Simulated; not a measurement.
# ZrSe₂: electron bands

Two layers of ZrSe₂, with a = 3.758 Å in the plane. The plot shows bands computed with PBE (a plane-wave cutoff of 420 eV and 6 × 6 × 1 k-points). Dots are the computed points. Zero is the top of the valence band.

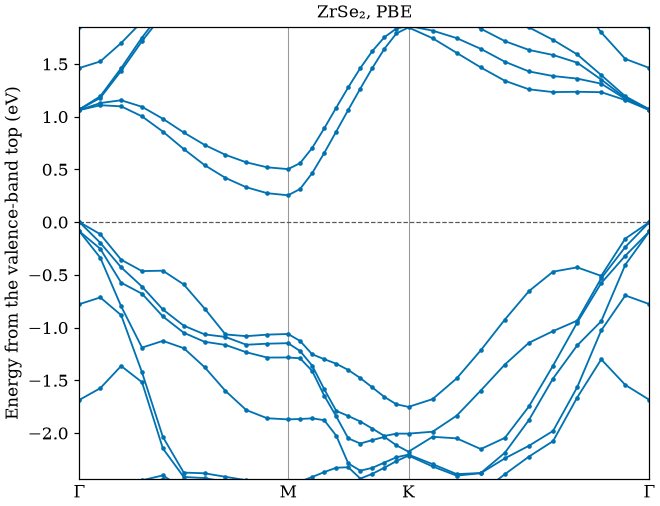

## Questions

1. Where on the path is the highest filled state?
2. Where is the bottom of the conduction band?
3. Is the gap on this path direct, and how large is it?

## Answers

1. At Γ.
2. At M.
3. Indirect, 0.25 eV; the smallest vertical gap is 1.06 eV.

PBE as a rule gives too small a gap, so the measured one is probably larger. Spin–orbit coupling isn't included.

The run (SCF and bands, PBE, ZrSe2, 6 atoms, k-mesh 6×6×1, cutoff 420 eV) took 16 s on 4 threads of Arm Neoverse V1, shared host.
